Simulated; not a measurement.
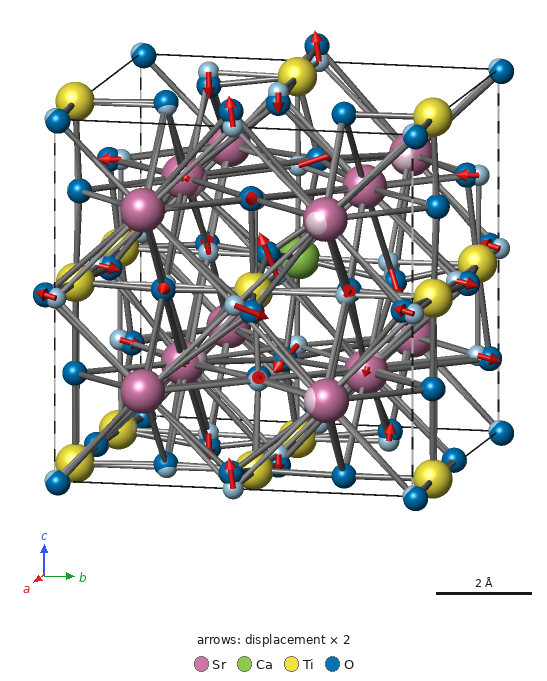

This is a relaxation of a defect cell of composition Sr₈CaTi₇O₂₄. The starting structure is drawn faded, the final one solid; red arrows show the displacements, magnified 2 times.

The picture is a ball-and-stick view of the cell of the calculation (origin shifted), seen slightly off an axis.

Level of theory: DFT, PBEsol, PAW, plane waves.

Input file:
```yaml
crystal:
  lattice:
    - [7.782821, 0.000000, 0.000000]
    - [0.000000, 7.782821, 0.000000]
    - [0.000000, 0.000000, 7.782821]
  atoms:
    - { symbol: Sr, position: [0.997202, 0.000015, 0.000146] }
    - { symbol: Sr, position: [0.999174, 0.998947, 0.501024] }
    - { symbol: Sr, position: [0.006032, 0.499238, 0.000639] }
    - { symbol: Sr, position: [0.001142, 0.499654, 0.498464] }
    - { symbol: Sr, position: [0.501978, 0.003125, 0.998201] }
    - { symbol: Sr, position: [0.499383, 0.003064, 0.498900] }
    - { symbol: Sr, position: [0.497549, 0.502146, 0.001984] }
    - { symbol: Sr, position: [0.501217, 0.498516, 0.496622] }
    - { symbol: Ca, position: [0.251012, 0.247050, 0.250101], spin: 0.286 }
    - { symbol: Ti, position: [0.247203, 0.244712, 0.746598] }
    - { symbol: Ti, position: [0.250884, 0.750857, 0.252418] }
    - { symbol: Ti, position: [0.249867, 0.754175, 0.752180] }
    - { symbol: Ti, position: [0.750440, 0.248609, 0.245710] }
    - { symbol: Ti, position: [0.751073, 0.251804, 0.751873] }
    - { symbol: Ti, position: [0.750272, 0.747744, 0.248597] }
    - { symbol: Ti, position: [0.748965, 0.748651, 0.746790] }
    - { symbol: O, position: [0.252860, 0.246487, 0.006147], spin: 0.286 }
    - { symbol: O, position: [0.244799, 0.248380, 0.501820], spin: 0.286 }
    - { symbol: O, position: [0.248331, 0.749920, 0.999605] }
    - { symbol: O, position: [0.246373, 0.752926, 0.497376] }
    - { symbol: O, position: [0.749860, 0.257316, 0.999243] }
    - { symbol: O, position: [0.753738, 0.250475, 0.500573] }
    - { symbol: O, position: [0.750818, 0.751450, 0.996933] }
    - { symbol: O, position: [0.742978, 0.750275, 0.501843] }
    - { symbol: O, position: [0.993523, 0.250476, 0.250598], spin: 0.286 }
    - { symbol: O, position: [0.004247, 0.248019, 0.746271] }
    - { symbol: O, position: [0.999789, 0.750989, 0.250507] }
    - { symbol: O, position: [0.997545, 0.749140, 0.746141] }
    - { symbol: O, position: [0.501761, 0.248843, 0.245518], spin: 0.286 }
    - { symbol: O, position: [0.501785, 0.253855, 0.750647] }
    - { symbol: O, position: [0.498948, 0.751337, 0.250652] }
    - { symbol: O, position: [0.498813, 0.750688, 0.754442] }
    - { symbol: O, position: [0.250342, 0.998328, 0.251973], spin: 0.286 }
    - { symbol: O, position: [0.248127, 0.998117, 0.750462] }
    - { symbol: O, position: [0.249281, 0.501350, 0.247327], spin: 0.286 }
    - { symbol: O, position: [0.248416, 0.501626, 0.752130] }
    - { symbol: O, position: [0.751709, 0.998920, 0.253146] }
    - { symbol: O, position: [0.751546, 0.001530, 0.748451] }
    - { symbol: O, position: [0.746566, 0.502060, 0.245590] }
    - { symbol: O, position: [0.756739, 0.495055, 0.750533] }
  symmetry: { detect: false }
kpoints:
  mp_grid: { grid: [1, 1, 1], shift: [0.25, 0.25, 0.25] }
hamiltonian:
  xc: pbesol
magnetization:
  spin_polarized: true
scf:
  occupations: { method: fermi_dirac, width: 0.01 }
relax:
  f_tol: 0.03
  max_steps: 80
  escape_saddle: false
  adjacent_minimum: "off"
output:
  forces: true
  eigenvalues: true
  populations: true
```

Run as
```bash
dft run in.yaml --threads 7 --pin off --max-ram 13300MiB --runs-dir r --events-out ev --progress --plain
```

### What did the optimiser do to the structure, and how much energy did it gain?

Over 13 geometry steps the energy falls by 2.787 eV per cell of the calculation. The largest force component goes from 6.2 to 0.013 eV/Å. O29 moves most: 0.52 Å along [1 −1 3]. Largest moves by element: O 0.52 Å, Sr 0.13 Å, Ti 0.07 Å, Ca 0.04 Å. The cell doesn't change. Some distances before and after: Sr7–O29 2.735 → 3.255 Å, Sr3–O17 2.750 → 3.264 Å, Sr6–O18 2.752 → 3.248 Å, Sr4–O35 2.748 → 3.213 Å. Among the angles between lasting bonds that change: Ca9–O29–Ti13 178.8° → 150.8°, Ca9–O17–Ti10 178.3° → 150.7°, Ca9–O33–Ti11 179.6° → 154.9°. Cost: 2.4 min on 7 threads of Arm Neoverse-V2, peak memory 1.5 GiB.

Limits of the set-up: the periodic images lie only 7.8 Å apart, so the values are limited by the cell's size.
